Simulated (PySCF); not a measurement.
## C₃H₆O₂: geometry relaxation

System: C₃H₆O₂.
Method: PBE0-D3(BJ)/def2-SVP geometry optimisation from a GFN2-xTB Hessian, gas phase (PySCF 2.14.0).

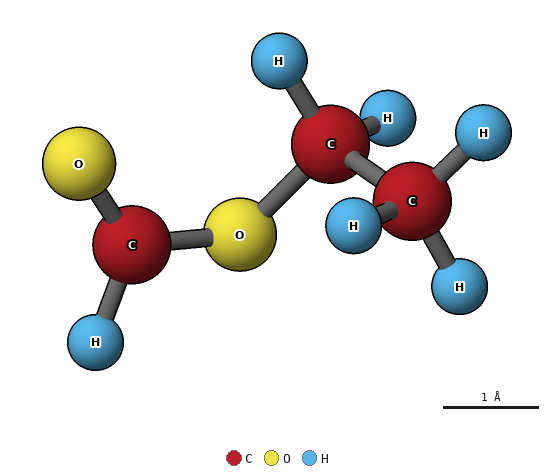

Fig. 1: The starting structure (ball-and-stick view, seen at a tilt). Bond lengths as drawn: C–C 1.52 Å, C–H 1.09 to 1.10 Å and C–O 1.20 to 1.43 Å.

**Input file**
```
{"job": {"kind": "geom", "xc": "PBE0", "basis": "def2-SVP", "d3": "d3bj", "grid": 1, "maxiter": 40}, "charge": 0, "multiplicity": 1}
C     -1.322154     0.397130    -0.039611
C     -0.265044    -0.616304    -0.452136
O      1.007081     0.013741    -0.656362
C      1.768782     0.189978     0.406048
O      1.796575    -0.481452     1.394578
H     -1.396596     1.187523    -0.782394
H     -2.284728    -0.097952     0.050175
H     -1.062290     0.837369     0.919935
H     -0.511867    -1.077088    -1.410452
H     -0.155750    -1.386518     0.317913
H      2.407782     1.074362     0.236963
```

The first line tells a small driver script what to run in PySCF; the rest is the geometry in Å.

Hardware: 1 CPU thread, shared host.

Launched with:
```bash
OMP_NUM_THREADS=1 python <driver script> task.json out
```

**Output**
```
step      E/eV     max force
  0     -7289.41649   1.0175
  1     -7289.52270   0.3195
  2     -7289.54386   1.1970
  3     -7289.54693   1.0372
  4     -7289.55873   0.4404
  5     -7289.56355   0.7876
  6     -7289.57121   0.1175
  7     -7289.57301   0.2696
  8     -7289.57465   0.1620
  9     -7289.57611   0.1973
 10     -7289.57750   0.2988
 11     -7289.57565   0.7228
 12     -7289.57889   0.2264
 13     -7289.58007   0.0812
 14     -7289.58012   0.0618
 15     -7289.58023   0.0108
```

**Trajectory as extended XYZ (Å, eV, eV/Å), 16 frames, from step=0 to step=15**
```
11
Properties=species:S:1:pos:R:3:forces:R:3 step=0 energy=-7289.41649
C    -1.3222    0.3971   -0.0396    0.7450  -0.4000  -0.2980
C    -0.2650   -0.6163   -0.4521    0.0270   0.0290   0.0840
O     1.0071    0.0137   -0.6564   -0.9240   0.3360  -0.2620
C     1.7688    0.1900    0.4060    0.5830   0.0450   0.2050
O     1.7966   -0.4815    1.3946   -0.2820  -0.0390   0.2340
H    -1.3966    1.1875   -0.7824   -0.0870   0.3440  -0.2740
H    -2.2847   -0.0980    0.0502   -0.4350  -0.1880   0.0610
H    -1.0623    0.8374    0.9199    0.0240   0.2030   0.4150
H    -0.5119   -1.0771   -1.4105   -0.0660  -0.1750  -0.1550
H    -0.1558   -1.3865    0.3179    0.0300  -0.2290   0.0320
H     2.4078    1.0744    0.2370    0.3860   0.0750  -0.0410
11
Properties=species:S:1:pos:R:3:forces:R:3 step=1 energy=-7289.52270
C    -1.3454    0.3825   -0.0434    0.2540  -0.1530  -0.0890
C    -0.2639   -0.5990   -0.4446    0.0320   0.0070   0.0550
O     0.9680    0.1074   -0.6346   -0.2740   0.1610  -0.0330
C     1.7911    0.1900    0.4042    0.1850  -0.0190   0.1310
O     1.7509   -0.4775    1.3991   -0.0780   0.1590  -0.0480
H    -1.4342    1.1752   -0.7941   -0.0530   0.1190  -0.0890
H    -2.3117   -0.1229    0.0514   -0.1560  -0.0920   0.0130
H    -1.1003    0.8417    0.9210   -0.0100   0.0640   0.1460
H    -0.4883   -1.0799   -1.4048    0.0120  -0.0180  -0.0600
H    -0.1179   -1.3737    0.3209    0.0090  -0.0380  -0.0070
H     2.5333    0.9970    0.2096    0.0800  -0.1900  -0.0180
11
Properties=species:S:1:pos:R:3:forces:R:3 step=2 energy=-7289.54386
C    -1.3459    0.3684   -0.0314    0.0740  -0.0410  -0.0340
C    -0.2596   -0.5945   -0.4548   -0.0010   0.0150   0.0450
O     0.9664    0.1226   -0.6351   -0.0330   0.0600  -0.0930
C     1.7860    0.2034    0.4041    0.2810  -0.1620   0.8080
O     1.6527   -0.3799    1.4569    0.2150   0.6720  -0.9670
H    -1.4426    1.1810   -0.7645   -0.0380   0.0310  -0.0200
H    -2.3128   -0.1451    0.0526   -0.0510  -0.0460  -0.0030
H    -1.1058    0.8087    0.9461   -0.0110   0.0060   0.0590
H    -0.4769   -1.0553   -1.4279   -0.0010   0.0150  -0.0210
H    -0.1074   -1.3865    0.2926    0.0080   0.0040  -0.0080
H     2.6277    0.9180    0.1462   -0.4440  -0.5540   0.2350
11
Properties=species:S:1:pos:R:3:forces:R:3 step=3 energy=-7289.54693
C    -1.3942    0.3673   -0.0499   -0.1660   0.0220   0.1220
C    -0.2625   -0.5634   -0.4206    0.0220   0.1490  -0.0840
O     0.9270    0.2188   -0.5946    0.5800  -0.1940   0.4990
C     1.8377    0.1817    0.4005   -0.1550   0.4880  -0.9020
O     1.7635   -0.4623    1.3984   -0.0810  -0.3010   0.4510
H    -1.4885    1.1719   -0.7987   -0.0070  -0.0850   0.0700
H    -2.3565   -0.1723    0.0028    0.1380   0.0390  -0.0080
H    -1.2087    0.8336    0.9355   -0.0330  -0.0910  -0.1580
H    -0.4453   -1.0636   -1.3869    0.0370   0.0940   0.0810
H    -0.0841   -1.3328    0.3465   -0.0150   0.0740  -0.0140
H     2.6934    0.8619    0.1516   -0.3200  -0.1950  -0.0580
11
Properties=species:S:1:pos:R:3:forces:R:3 step=4 energy=-7289.55873
C    -1.3451    0.3662   -0.0335   -0.2520   0.1320   0.0820
C    -0.2588   -0.5934   -0.4473    0.0130  -0.0420  -0.0390
O     0.9611    0.1265   -0.6277    0.0170   0.0340  -0.1220
C     1.7955    0.2065    0.4025   -0.2430  -0.1750   0.0350
O     1.6854   -0.3604    1.4502   -0.0560  -0.0340   0.1340
H    -1.4315    1.1935   -0.7595    0.0080  -0.1100   0.0810
H    -2.3215   -0.1449    0.0245    0.1080   0.0270  -0.0080
H    -1.1297    0.7975    0.9592   -0.0140  -0.0580  -0.0950
H    -0.4746   -1.0546   -1.4223    0.0060   0.0140   0.0230
H    -0.1113   -1.3878    0.2993    0.0270   0.0200  -0.0020
H     2.6122    0.8914    0.1392    0.3860   0.1920  -0.0900
11
Properties=species:S:1:pos:R:3:forces:R:3 step=5 energy=-7289.56355
C    -1.3604    0.3679   -0.0312    0.1170  -0.0160  -0.1050
C    -0.2513   -0.5693   -0.4582   -0.0610  -0.0780   0.0760
O     0.9825    0.1325   -0.6317   -0.1830   0.1320  -0.1510
C     1.7995    0.1982    0.4084    0.2500  -0.1990   0.6230
O     1.6402   -0.3489    1.4719    0.1330   0.4350  -0.6430
H    -1.5040    1.1708   -0.7693   -0.0040   0.0030   0.0080
H    -2.3047   -0.1867    0.0675   -0.0120  -0.0100  -0.0050
H    -1.1287    0.8224    0.9402    0.0030   0.0270   0.0970
H    -0.4655   -1.0234   -1.4342   -0.0020  -0.0210  -0.0410
H    -0.1025   -1.3650    0.2861   -0.0030  -0.0180  -0.0200
H     2.6767    0.8422    0.1351   -0.2400  -0.2550   0.1610
11
Properties=species:S:1:pos:R:3:forces:R:3 step=6 energy=-7289.57121
C    -1.3663    0.3667   -0.0345    0.0160  -0.0120   0.0110
C    -0.2549   -0.5703   -0.4472   -0.0060   0.0050   0.0150
O     0.9663    0.1539   -0.6236   -0.0220   0.0390  -0.0580
C     1.8078    0.1975    0.4040    0.0870   0.0030   0.0240
O     1.6701   -0.3615    1.4546    0.0060   0.0610  -0.0080
H    -1.4861    1.1768   -0.7684   -0.0080   0.0100  -0.0030
H    -2.3186   -0.1792    0.0379   -0.0040  -0.0090  -0.0020
H    -1.1544    0.8132    0.9482   -0.0010  -0.0080   0.0090
H    -0.4615   -1.0357   -1.4209    0.0010   0.0020  -0.0130
H    -0.0979   -1.3596    0.3022    0.0040  -0.0030  -0.0040
H     2.6772    0.8389    0.1325   -0.0710  -0.0890   0.0290
11
Properties=species:S:1:pos:R:3:forces:R:3 step=7 energy=-7289.57301
C    -1.3604    0.3634   -0.0300   -0.0760   0.0290   0.0510
C    -0.2545   -0.5744   -0.4495    0.0030   0.0080  -0.0200
O     0.9659    0.1497   -0.6305    0.0610  -0.0360   0.0120
C     1.8039    0.2033    0.4012   -0.1010  -0.0920   0.2010
O     1.6492   -0.3242    1.4685    0.0430   0.1250  -0.2350
H    -1.4685    1.1866   -0.7529   -0.0020  -0.0210   0.0230
H    -2.3189   -0.1758    0.0253    0.0240   0.0080   0.0000
H    -1.1545    0.7930    0.9632    0.0000  -0.0260  -0.0450
H    -0.4649   -1.0358   -1.4251   -0.0020   0.0130   0.0070
H    -0.0957   -1.3675    0.2959    0.0060   0.0100  -0.0060
H     2.6801    0.8226    0.1186    0.0450  -0.0170   0.0130
11
Properties=species:S:1:pos:R:3:forces:R:3 step=8 energy=-7289.57465
C    -1.3619    0.3622   -0.0282   -0.0500   0.0280   0.0040
C    -0.2533   -0.5708   -0.4529   -0.0030  -0.0080  -0.0160
O     0.9699    0.1491   -0.6320    0.0290  -0.0270   0.0230
C     1.8028    0.2052    0.4037    0.0000  -0.0530   0.0900
O     1.6390   -0.3065    1.4760   -0.0030   0.0760  -0.1430
H    -1.4795    1.1846   -0.7509    0.0040  -0.0240   0.0290
H    -2.3163   -0.1833    0.0314    0.0190   0.0070   0.0030
H    -1.1529    0.7922    0.9629    0.0010  -0.0110  -0.0100
H    -0.4639   -1.0282   -1.4303   -0.0030   0.0110   0.0090
H    -0.0951   -1.3671    0.2895    0.0030   0.0080  -0.0090
H     2.6930    0.8034    0.1154    0.0020  -0.0070   0.0190
11
Properties=species:S:1:pos:R:3:forces:R:3 step=9 energy=-7289.57611
C    -1.3583    0.3608   -0.0237    0.0180   0.0010  -0.0090
C    -0.2516   -0.5711   -0.4593   -0.0060  -0.0100   0.0010
O     0.9779    0.1383   -0.6405   -0.0060  -0.0090   0.0280
C     1.7977    0.2107    0.4042   -0.0050  -0.0960   0.1250
O     1.6129   -0.2721    1.4870    0.0000   0.0930  -0.1740
H    -1.4801    1.1862   -0.7408   -0.0010   0.0040   0.0080
H    -2.3104   -0.1872    0.0365   -0.0050  -0.0010   0.0040
H    -1.1446    0.7832    0.9686    0.0030   0.0030   0.0130
H    -0.4682   -1.0215   -1.4380   -0.0040   0.0010  -0.0050
H    -0.0948   -1.3720    0.2783   -0.0030  -0.0020  -0.0080
H     2.7013    0.7855    0.1124    0.0080   0.0170   0.0160
11
Properties=species:S:1:pos:R:3:forces:R:3 step=10 energy=-7289.57750
C    -1.3469    0.3580   -0.0163    0.0400  -0.0060  -0.0120
C    -0.2505   -0.5778   -0.4697   -0.0050  -0.0060  -0.0020
O     0.9874    0.1170   -0.6537   -0.0270  -0.0130   0.0620
C     1.7845    0.2216    0.4055    0.0240  -0.1370   0.1780
O     1.5715   -0.2169    1.5030   -0.0040   0.1300  -0.2690
H    -1.4689    1.1914   -0.7234    0.0000   0.0140   0.0000
H    -2.3011   -0.1851    0.0442   -0.0230  -0.0080   0.0060
H    -1.1229    0.7664    0.9792    0.0040   0.0070   0.0170
H    -0.4769   -1.0156   -1.4517   -0.0050  -0.0020  -0.0030
H    -0.0979   -1.3880    0.2587   -0.0010  -0.0060  -0.0070
H     2.7034    0.7699    0.1090   -0.0040   0.0280   0.0310
11
Properties=species:S:1:pos:R:3:forces:R:3 step=11 energy=-7289.57565
C    -1.3210    0.3526   -0.0001    0.1020  -0.0380  -0.0250
C    -0.2478   -0.5932   -0.4929   -0.0150   0.0060   0.0010
O     1.0088    0.0689   -0.6833    0.0080   0.0180   0.2940
C     1.7569    0.2442    0.4063   -0.1230  -0.2800   0.3790
O     1.4781   -0.1020    1.5268    0.0900   0.2250  -0.6810
H    -1.4456    1.2006   -0.6879    0.0030   0.0320  -0.0180
H    -2.2803   -0.1794    0.0673   -0.0460  -0.0180   0.0070
H    -1.0699    0.7343    0.9989   -0.0060   0.0100   0.0140
H    -0.4974   -1.0052   -1.4804    0.0010  -0.0020   0.0040
H    -0.1043   -1.4229    0.2161   -0.0080  -0.0010  -0.0120
H     2.7042    0.7428    0.1137   -0.0060   0.0490   0.0360
11
Properties=species:S:1:pos:R:3:forces:R:3 step=12 energy=-7289.57889
C    -1.3359    0.3561   -0.0097    0.0690  -0.0370  -0.0120
C    -0.2497   -0.5849   -0.4787    0.0160   0.0110   0.0120
O     0.9965    0.0959   -0.6651   -0.0550   0.0190  -0.0270
C     1.7735    0.2309    0.4046    0.0530  -0.0450  -0.1440
O     1.5329   -0.1710    1.5048   -0.0780  -0.0330   0.2100
H    -1.4582    1.1948   -0.7089   -0.0030   0.0380  -0.0230
H    -2.2924   -0.1819    0.0545   -0.0350  -0.0110   0.0060
H    -1.1001    0.7540    0.9866    0.0010   0.0130   0.0300
H    -0.4859   -1.0127   -1.4622   -0.0030  -0.0050  -0.0170
H    -0.1018   -1.4026    0.2420   -0.0010  -0.0150   0.0010
H     2.7028    0.7622    0.1169    0.0350   0.0650  -0.0360
11
Properties=species:S:1:pos:R:3:forces:R:3 step=13 energy=-7289.58007
C    -1.3203    0.3514   -0.0005    0.0080  -0.0040   0.0230
C    -0.2495   -0.5975   -0.4878    0.0050   0.0150   0.0020
O     1.0040    0.0683   -0.6769    0.0040   0.0040   0.0050
C     1.7593    0.2437    0.4025    0.0020  -0.0640   0.0500
O     1.4858   -0.1026    1.5171    0.0080   0.0360  -0.0600
H    -1.4279    1.2071   -0.6833    0.0000  -0.0010  -0.0020
H    -2.2870   -0.1719    0.0518    0.0010   0.0080   0.0030
H    -1.0788    0.7254    1.0053   -0.0080  -0.0080  -0.0250
H    -0.4969   -1.0109   -1.4753    0.0000   0.0010   0.0020
H    -0.1081   -1.4270    0.2216    0.0020  -0.0020   0.0000
H     2.7013    0.7546    0.1102   -0.0230   0.0140   0.0020
11
Properties=species:S:1:pos:R:3:forces:R:3 step=14 energy=-7289.58012
C    -1.3169    0.3514    0.0005    0.0060  -0.0030  -0.0130
C    -0.2492   -0.5994   -0.4901   -0.0050  -0.0070   0.0000
O     1.0057    0.0634   -0.6787    0.0030  -0.0010   0.0340
C     1.7565    0.2429    0.4037   -0.0350  -0.0350   0.0370
O     1.4805   -0.0997    1.5186   -0.0030   0.0140  -0.0570
H    -1.4270    1.2053   -0.6841    0.0020   0.0020  -0.0030
H    -2.2844   -0.1691    0.0594   -0.0030  -0.0040   0.0000
H    -1.0699    0.7277    1.0028    0.0000   0.0030   0.0110
H    -0.4989   -1.0099   -1.4783    0.0020   0.0010   0.0070
H    -0.1089   -1.4314    0.2171   -0.0020   0.0070  -0.0040
H     2.6941    0.7596    0.1139    0.0360   0.0240  -0.0120
11
Properties=species:S:1:pos:R:3:forces:R:3 step=15 energy=-7289.58023
C    -1.3184    0.3515   -0.0001    0.0000   0.0010  -0.0040
C    -0.2494   -0.5987   -0.4881    0.0000  -0.0040   0.0000
O     1.0046    0.0654   -0.6772   -0.0050  -0.0020   0.0000
C     1.7583    0.2419    0.4030    0.0030   0.0000  -0.0040
O     1.4849   -0.1039    1.5168   -0.0060   0.0000   0.0050
H    -1.4253    1.2065   -0.6840    0.0000   0.0010  -0.0010
H    -2.2863   -0.1691    0.0542    0.0000  -0.0010  -0.0010
H    -1.0757    0.7263    1.0040    0.0010   0.0020   0.0040
H    -0.4979   -1.0109   -1.4757    0.0000  -0.0020  -0.0010
H    -0.1085   -1.4292    0.2202   -0.0010  -0.0010   0.0010
H     2.6954    0.7609    0.1115    0.0090   0.0060   0.0000
```

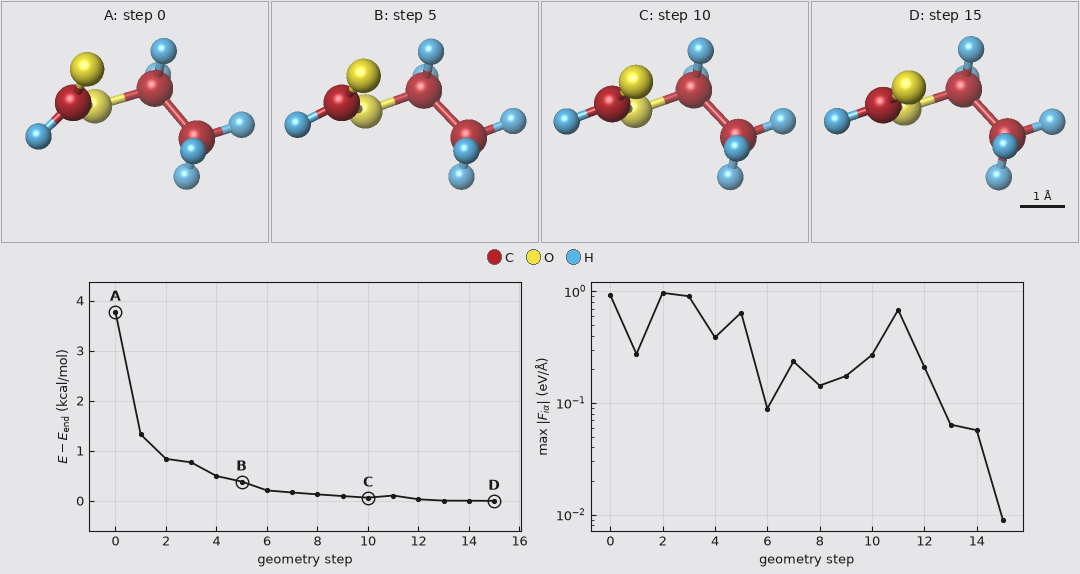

Fig. 2: Frames of the relaxation (ball-and-stick view, seen at a tilt) above the curves, on which the letters mark them (steps are counted from 0).

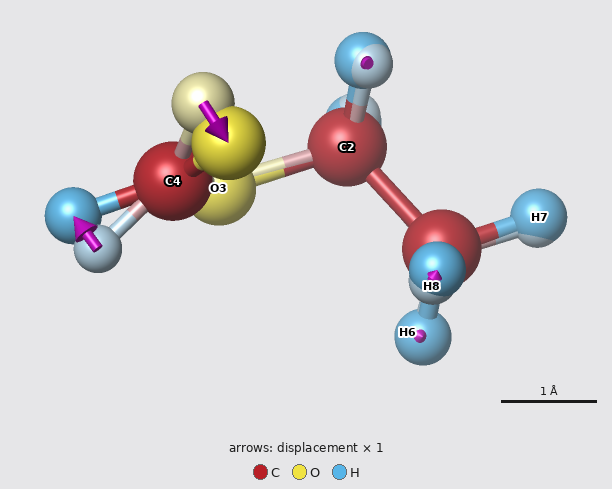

Fig. 3: Start (faint) and end (solid) with the displacements as pink arrows, at true length (ball-and-stick view, seen at a tilt). The two geometries are laid on each other by the best rigid fit. After 15 geometry steps the energy has fallen by 3.78 kcal/mol. The largest force component goes from 0.92 to 0.009 eV/Å. The largest move after the best rigid fit is that of O5, 0.51 Å. Largest moves by element: O 0.51 Å, H 0.45 Å, C 0.06 Å. Among the contacts that change: C1–H6 1.087 → 1.100 Å, C1–C2 1.521 → 1.511 Å, O3–C4 1.319 → 1.329 Å, C4–H11 1.104 → 1.110 Å. (Atoms are counted from 1 in the order of the input.)

**Key numbers**

| quantity | value |
| --- | --- |
| outcome | converged |
| total energy | −267.887135 hartree |
| wall time | 44 s |
| peak memory | 0.39 GiB |

Hardware: one thread of Arm Neoverse V2. The machine was shared with other jobs.
